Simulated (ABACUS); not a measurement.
**Band-structure run of HfIn4SiO6 (part 1 of 2)**

System: HfIn4SiO6 (12 atoms in the cell).
Method: Kohn-Sham DFT of a periodic cell, HCTH407, PseudoDojo NC SR 0.5 PBE standard, no spin polarisation (ABACUS 3.10.1).

The structure was built on a prototype by a generator; it need not be a known phase. It belongs to a series of runs on one base structure; here: bands on the converged density.

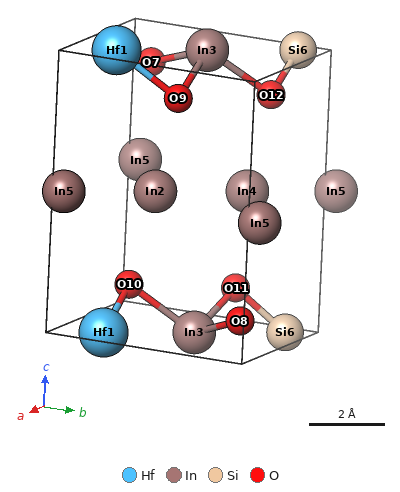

Figure 1. The structure as given in the input (ball-and-stick view of the cell of the calculation, seen slightly off an axis; atoms are numbered from 1 in the order of the input).

Input:
```
INPUT_PARAMETERS
suffix              HfIn4SiO6
calculation         nscf
basis_type          pw
pseudo_dir          ./
symmetry            -1
dft_functional      GGA_XC_HCTH_407
ecutwfc             84.0
pseudo_rcut         7
nspin               1
nbands              69
ks_solver           dav
smearing_method     fd
smearing_sigma      0.00367493
scf_thr             1e-08
scf_nmax            100
mixing_type         broyden
mixing_beta         0.7
init_chg            file
pw_diag_thr         1e-07
out_band            1
kpar                4
```

File STRU:
```
ATOMIC_SPECIES
Hf 178.4900 Hf.upf
In 114.8180 In.upf
Si 28.0850 Si.upf
O 15.9990 O.upf

LATTICE_CONSTANT
1.8897261246

LATTICE_VECTORS
2.7158500000 -4.7035700000 0.0083300000
2.7158500000 4.7035700000 0.0083300000
-1.8791500000 0.0000000000 7.4012700000

ATOMIC_POSITIONS
Direct

Hf
0.0
1
0.7883500000 0.2116500000 0.0000000000 1 1 1

In
0.0
4
0.6217500000 0.3782500000 0.5000000000 1 1 1
0.4550200000 0.5449800000 0.0000000000 1 1 1
0.2840700000 0.7159300000 0.5000000000 1 1 1
0.9581400000 0.0418600000 0.5000000000 1 1 1

Si
0.0
1
0.1216800000 0.8783200000 0.0000000000 1 1 1

O
0.0
6
0.0621900000 0.1141500000 0.8666600000 1 1 1
0.8858500000 0.9378100000 0.1333400000 1 1 1
0.7949000000 0.5378400000 0.8666300000 1 1 1
0.4621600000 0.2051000000 0.1333700000 1 1 1
0.1535200000 0.6287900000 0.1333300000 1 1 1
0.3712100000 0.8464800000 0.8666700000 1 1 1
```

File KPT:
```
K_POINTS
14
Line
0.00000000 0.00000000 0.00000000 6 // G
-0.33334901 -0.33334901 0.05697359 6 // Y
-0.36359356 -0.36359356 0.40675876 6 // F
-0.30310446 -0.30310446 0.70718842 6 // H
0.00000000 0.00000000 0.50000000 6 // Z
-0.50000000 0.50000000 0.50000000 6 // I
-0.63640644 0.36359356 0.59324124 1 // F1
-0.69689554 0.30310446 0.29281158 6 // H1
-0.66665099 0.33334901 -0.05697359 6 // Y1
-0.50000000 0.50000000 0.00000000 6 // X
0.00000000 0.00000000 0.00000000 6 // G
-0.50000000 0.00000000 0.00000000 1 // N
-0.50000000 0.00000000 0.50000000 6 // M
0.00000000 0.00000000 0.00000000 1 // G
```

Launch command:
```bash
OMP_NUM_THREADS=1 mpirun -np 4 abacus > log
```

Log:
```
ABACUS v3.10.1

               Atomic-orbital Based Ab-initio Computation at UStc

 ------------------------------------------------------------------------------------

 READING GENERAL INFORMATION
                           global_out_dir = OUT.HfIn4SiO6/
                           global_in_card = INPUT
                               pseudo_dir = ./
                              orbital_dir =
                                    DSIZE = 4
                                    GSIZE = 1

 READING UNITCELL INFORMATION
                                    ntype = 4
                  lattice constant (Bohr) = 1.88973
              lattice constant (Angstrom) = 1

 READING ATOM TYPE 1
                               atom label = Hf
                      L=0, number of zeta = 1
                      L=1, number of zeta = 1
                      L=2, number of zeta = 1
             number of atom for this type = 1

 READING ATOM TYPE 2
                               atom label = In
                      L=0, number of zeta = 1
                      L=1, number of zeta = 1
                      L=2, number of zeta = 1
             number of atom for this type = 4

 READING ATOM TYPE 3
                               atom label = Si
                      L=0, number of zeta = 1
                      L=1, number of zeta = 1
                      L=2, number of zeta = 1
             number of atom for this type = 1

 READING ATOM TYPE 4
                               atom label = O
                      L=0, number of zeta = 1
                      L=1, number of zeta = 1
                      L=2, number of zeta = 1
             number of atom for this type = 6

                        TOTAL ATOM NUMBER = 12
DIRECT COORDINATES
    atom                   x                   y                   z     mag                  vx                  vy                  vz
taud_Hf1            0.7883500000        0.2116500000        0.0000000000  0.0000        0.0000000000        0.0000000000        0.0000000000
taud_In1            0.6217500000        0.3782500000        0.5000000000  0.0000        0.0000000000        0.0000000000        0.0000000000
taud_In2            0.4550200000        0.5449800000        0.0000000000  0.0000        0.0000000000        0.0000000000        0.0000000000
taud_In3            0.2840700000        0.7159300000        0.5000000000  0.0000        0.0000000000        0.0000000000        0.0000000000
taud_In4            0.9581400000        0.0418600000        0.5000000000  0.0000        0.0000000000        0.0000000000        0.0000000000
taud_Si1            0.1216800000        0.8783200000        0.0000000000  0.0000        0.0000000000        0.0000000000        0.0000000000
taud_O1            0.0621900000        0.1141500000        0.8666600000  0.0000        0.0000000000        0.0000000000        0.0000000000
taud_O2            0.8858500000        0.9378100000        0.1333400000  0.0000        0.0000000000        0.0000000000        0.0000000000
taud_O3            0.7949000000        0.5378400000        0.8666300000  0.0000        0.0000000000        0.0000000000        0.0000000000
taud_O4            0.4621600000        0.2051000000        0.1333700000  0.0000        0.0000000000        0.0000000000        0.0000000000
taud_O5            0.1535200000        0.6287900000        0.1333300000  0.0000        0.0000000000        0.0000000000        0.0000000000
taud_O6            0.3712100000        0.8464800000        0.8666700000  0.0000        0.0000000000        0.0000000000        0.0000000000

                          Volume (Bohr^3) = 1277.04
                             Volume (A^3) = 189.237

 Lattice vectors: (Cartesian coordinate: in unit of a_0)
             +2.71585            -4.70357            +0.00833
             +2.71585            +4.70357            +0.00833
             -1.87915                  +0            +7.40127
 Reciprocal vectors: (Cartesian coordinate: in unit of 2 pi/a_0)
            +0.183961           -0.106302          +0.0467069
            +0.183961           +0.106302          +0.0467069
          -0.00041409                  -0           +0.135007
 The esolver type has been set to : ksdft_pw

                PAO radial cut off (Bohr) = 7

 Read in pseudopotential file is Hf.upf
                     pseudopotential type = NC
          exchange-correlation functional = PBE
                 nonlocal core correction = 1
                        valence electrons = 12
                                     lmax = 3
                           number of zeta = 4
                     number of projectors = 8
                           L of projector = 0
                           L of projector = 0
                           L of projector = 1
                           L of projector = 1
                           L of projector = 2
                           L of projector = 2
                           L of projector = 3
                           L of projector = 3
 XC functional updated to : GGA_XC_HCTH_407
          exchange-correlation functional = GGA_XC_HCTH_407
                PAO radial cut off (Bohr) = 7

 Read in pseudopotential file is In.upf
                     pseudopotential type = NC
          exchange-correlation functional = PBE
                 nonlocal core correction = 1
                        valence electrons = 13
                                     lmax = 2
                           number of zeta = 3
                     number of projectors = 6
                           L of projector = 0
                           L of projector = 0
                           L of projector = 1
                           L of projector = 1
                           L of projector = 2
                           L of projector = 2
 XC functional updated to : GGA_XC_HCTH_407
          exchange-correlation functional = GGA_XC_HCTH_407
                PAO radial cut off (Bohr) = 7

 Read in pseudopotential file is Si.upf
                     pseudopotential type = NC
          exchange-correlation functional = PBE
                 nonlocal core correction = 1
                        valence electrons = 4
                                     lmax = 2
                           number of zeta = 2
                     number of projectors = 6
                           L of projector = 0
                           L of projector = 0
                           L of projector = 1
                           L of projector = 1
                           L of projector = 2
                           L of projector = 2
 XC functional updated to : GGA_XC_HCTH_407
          exchange-correlation functional = GGA_XC_HCTH_407
                PAO radial cut off (Bohr) = 7

 Read in pseudopotential file is O.upf
                     pseudopotential type = NC
          exchange-correlation functional = PBE
                 nonlocal core correction = 1
                        valence electrons = 6
                                     lmax = 2
                           number of zeta = 2
                     number of projectors = 5
                           L of projector = 0
                           L of projector = 0
                           L of projector = 1
                           L of projector = 1
                           L of projector = 2
 XC functional updated to : GGA_XC_HCTH_407
          exchange-correlation functional = GGA_XC_HCTH_407
     initial pseudo atomic orbital number = 74

 SETUP THE ELECTRONS NUMBER
            electron number of element Hf = 12
      total electron number of element Hf = 12
            electron number of element In = 13
      total electron number of element In = 52
            electron number of element Si = 4
      total electron number of element Si = 4
             electron number of element O = 6
       total electron number of element O = 36
            AUTOSET number of electrons:  = 104
                           occupied bands = 52
                                   NBANDS = 69
                                   NLOCAL = 108

%%%%%%%%%%%%%%%%%%%%%%%%%%%%%%%%%%%%%%%%%%%%%%%%%%%%%%%%%%%%%%%%%%%%%%%%%%%%%%%%%%%%%%%%%%%%%%%%%%%%%%%%%%
 Warning: the number of valence electrons in pseudopotential > 4 for Hf: [Xe] 4f14 5d2 6s2
 Warning: the number of valence electrons in pseudopotential > 3 for In: [Kr] 4d10 5s2 5p1
 Pseudopotentials with additional electrons can yield (more) accurate outcomes, but may be less efficient.
 If you're confident that your chosen pseudopotential is appropriate, you can safely ignore this warning.
%%%%%%%%%%%%%%%%%%%%%%%%%%%%%%%%%%%%%%%%%%%%%%%%%%%%%%%%%%%%%%%%%%%%%%%%%%%%%%%%%%%%%%%%%%%%%%%%%%%%%%%%%%

 SETUP THE PLANE WAVE BASIS
 energy cutoff for charge/potential (unit:Ry) = 336
            fft grid for charge/potential = [ 60, 60, 90 ]
                        fft grid division = [ 1, 1, 1 ]
        big fft grid for charge/potential = [ 60, 60, 90 ]
                                     nbxx = 324000
                                     nrxx = 324000

 SETUP PLANE WAVES FOR CHARGE/POTENTIAL
                    number of plane waves = 132747
                         number of sticks = 2419

 PARALLEL PW FOR CHARGE/POTENTIAL
     PROC   COLUMNS(POT)             PW
        1           2419         132747
 --------------- sum -------------------
        1           2419         132747
                            number of |g| = 33678
                                  max |g| = 30.3926
                                  min |g| = 0

----------- Double Check Mixing Parameters Begin ------------
mixing_type: broyden
mixing_beta: 0.7
mixing_gg0: 1
mixing_gg0_min: 0.1
mixing_ndim: 8
----------- Double Check Mixing Parameters End ------------

 SETUP K-POINTS
                                    nspin = 1
                                   nkstot = 69
K-POINTS DIRECT COORDINATES
 KPOINTS    DIRECT_X    DIRECT_Y    DIRECT_Z  WEIGHT
       1  0.00000000  0.00000000  0.00000000  1.0000
       2 -0.05555817 -0.05555817  0.00949560  1.0000
       3 -0.11111634 -0.11111634  0.01899120  1.0000
       4 -0.16667451 -0.16667451  0.02848679  1.0000
       5 -0.22223267 -0.22223267  0.03798239  1.0000
       6 -0.27779084 -0.27779084  0.04747799  1.0000
       7 -0.33334901 -0.33334901  0.05697359  1.0000
       8 -0.33838977 -0.33838977  0.11527112  1.0000
       9 -0.34343053 -0.34343053  0.17356865  1.0000
      10 -0.34847129 -0.34847129  0.23186617  1.0000
      11 -0.35351204 -0.35351204  0.29016370  1.0000
      12 -0.35855280 -0.35855280  0.34846123  1.0000
      13 -0.36359356 -0.36359356  0.40675876  1.0000
      14 -0.35351204 -0.35351204  0.45683037  1.0000
      15 -0.34343053 -0.34343053  0.50690198  1.0000
      16 -0.33334901 -0.33334901  0.55697359  1.0000
      17 -0.32326749 -0.32326749  0.60704520  1.0000
      18 -0.31318598 -0.31318598  0.65711681  1.0000
      19 -0.30310446 -0.30310446  0.70718842  1.0000
      20 -0.25258705 -0.25258705  0.67265702  1.0000
      21 -0.20206964 -0.20206964  0.63812561  1.0000
      22 -0.15155223 -0.15155223  0.60359421  1.0000
      23 -0.10103482 -0.10103482  0.56906281  1.0000
      24 -0.05051741 -0.05051741  0.53453140  1.0000
      25  0.00000000  0.00000000  0.50000000  1.0000
      26 -0.08333333  0.08333333  0.50000000  1.0000
      27 -0.16666667  0.16666667  0.50000000  1.0000
      28 -0.25000000  0.25000000  0.50000000  1.0000
      29 -0.33333333  0.33333333  0.50000000  1.0000
      30 -0.41666667  0.41666667  0.50000000  1.0000
[... 39 further k points ...]

           k-point number in this process = 18
       minimum distributed K point number = 17

[... K-POINTS CARTESIAN COORDINATES: 18 rows ...]

[... K-POINTS DIRECT COORDINATES: 18 rows ...]

 SETUP PLANE WAVES FOR WAVE FUNCTIONS
     energy cutoff for wavefunc (unit:Ry) = 84
              fft grid for wave functions = [ 60, 60, 90 ]
                    number of plane waves = 19203
                         number of sticks = 673

 PARALLEL PW FOR WAVE FUNCTIONS
     PROC   COLUMNS(POT)             PW
        1            673          19203
 --------------- sum -------------------
        1            673          19203

 SETUP NONLOCAL PSEUDOPOTENTIALS IN PLANE WAVE BASIS
 Hf non-local projectors:
 projector 1 L=0
 projector 2 L=0
 projector 3 L=1
 projector 4 L=1
 projector 5 L=2
 projector 6 L=2
 projector 7 L=3
 projector 8 L=3
 In non-local projectors:
 projector 1 L=0
 projector 2 L=0
 projector 3 L=1
 projector 4 L=1
 projector 5 L=2
 projector 6 L=2
 Si non-local projectors:
 projector 1 L=0
 projector 2 L=0
 projector 3 L=1
 projector 4 L=1
 projector 5 L=2
 projector 6 L=2
 O non-local projectors:
 projector 1 L=0
 projector 2 L=0
 projector 3 L=1
 projector 4 L=1
 projector 5 L=2
      TOTAL NUMBER OF NONLOCAL PROJECTORS = 200

 Init Non-Local PseudoPotential table :
 Init Non-Local-Pseudopotential done.

                                     npwx = 16640

 Make real space PAO into reciprocal space.
       max mesh points in Pseudopotential = 701
     dq(describe PAO in reciprocal space) = 0.01
                                    max q = 1104

 number of pseudo atomic orbitals for Hf is 4
WARNING: norm of atomic wavefunction # 3 of atomic type Hf is 0.996017, renormalized
WARNING: norm of atomic wavefunction # 4 of atomic type Hf is 0.993003, renormalized

 number of pseudo atomic orbitals for In is 3
WARNING: norm of atomic wavefunction # 2 of atomic type In is 0.999278, renormalized
WARNING: norm of atomic wavefunction # 3 of atomic type In is 0.978005, renormalized

 number of pseudo atomic orbitals for Si is 2
WARNING: norm of atomic wavefunction # 1 of atomic type Si is 0.999875, renormalized
WARNING: norm of atomic wavefunction # 2 of atomic type Si is 0.996128, renormalized

 number of pseudo atomic orbitals for O is 2
WARNING: norm of atomic wavefunction # 2 of atomic type O is 0.999977, renormalized

 -------------------------------------------
 NONSELF-CONSISTENT
 -------------------------------------------
                                 init_chg = file
 try to read charge from file
 Read in the charge density: OUT.HfIn4SiO6//HfIn4SiO6-CHARGE-DENSITY.restart

 PW ALGORITHM --------------- ION=   1  ELEC=   1--------------------------------

 k(1/69) Iter steps (avg)=19 threshold=1e-07
 k(2/69) Iter steps (avg)=19 threshold=1e-07

 k(3/69) Iter steps (avg)=19 threshold=1e-07

 k(4/69) Iter steps (avg)=20 threshold=1e-07
 k(5/69) Iter steps (avg)=16 threshold=1e-07

 k(6/69) Iter steps (avg)=13 threshold=1e-07
 k(7/69) Iter steps (avg)=19 threshold=1e-07
 k(8/69) Iter steps (avg)=17 threshold=1e-07
 k(9/69) Iter steps (avg)=17 threshold=1e-07
 k(10/69) Iter steps (avg)=16 threshold=1e-07
 k(11/69) Iter steps (avg)=17 threshold=1e-07
 k(12/69) Iter steps (avg)=18 threshold=1e-07
 k(13/69) Iter steps (avg)=19 threshold=1e-07

 k(14/69) Iter steps (avg)=19 threshold=1e-07

 k(15/69) Iter steps (avg)=18 threshold=1e-07
 k(16/69) Iter steps (avg)=20 threshold=1e-07
 k(17/69) Iter steps (avg)=18 threshold=1e-07
 k(18/69) Iter steps (avg)=14 threshold=1e-07
[... levels at 18 k points of this process ...]

 Density error is 0.00000000000
                          Error Threshold = 1.00000000000e-07
----------------------------------------------------------
     Energy           Rydberg                 eV
----------------------------------------------------------
 E_KohnSham     -860.6231757728      -11709.3790213655
 E_KS(sigma->0) -860.6229899019      -11709.3764924621
 E_Harris       -860.6231757728      -11709.3790213655
 E_band         -24.9316613984       -339.2126556254
 E_one_elec     -261.3534222104      -3555.8957338613
 E_Hartree      207.5507542706       2823.8728822786
 E_xc           -252.3383400013      -3433.2392478788
 E_Ewald        -554.4817960899      -7544.1118640972
 E_entropy(-TS) -0.0003717418        -0.0050578069
 E_descf        0.0000000000         0.0000000000
 E_exx          0.0000000000         0.0000000000
 E_Fermi        0.7885806543         10.7291902315
----------------------------------------------------------

 charge density convergence is achieved
 final etot is -11709.379021 eV
 EFERMI = 10.729190231 eV
```

Time and hardware: the ABACUS run behind this (12 atoms in its input, one SCF iteration) took 5.5 min of wall time on 4 MPI ranks of Intel Xeon Platinum 8375C (Ice Lake). The host was shared with other jobs.
